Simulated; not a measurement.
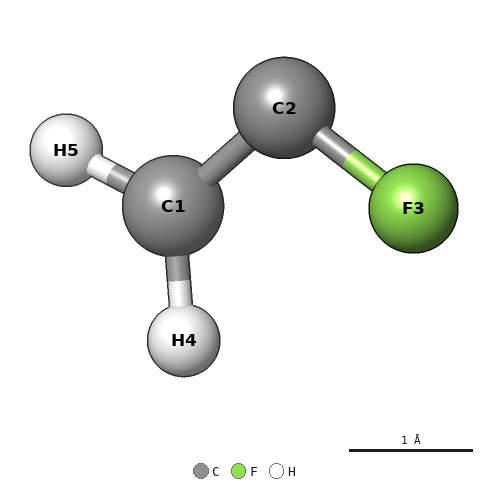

The atoms are numbered. The species has charge −1 and is a spin singlet. The geometry was computed by an optimisation with PBE0-D4/def2-TZVPD. No frequency run is at hand to confirm it as a minimum.

Give the bond lengths.

```
 bond  length (Å)
C1–C2       1.346
C1–H4       1.097
C1–H5       1.087
C2–F3       1.440
```

Run time: the PBE0-D4/def2-TZVPD run behind this (5 atoms in its input) needed 9 s of wall time on 2 threads of Arm Neoverse V2. The host was shared with other jobs. The program was a development build.
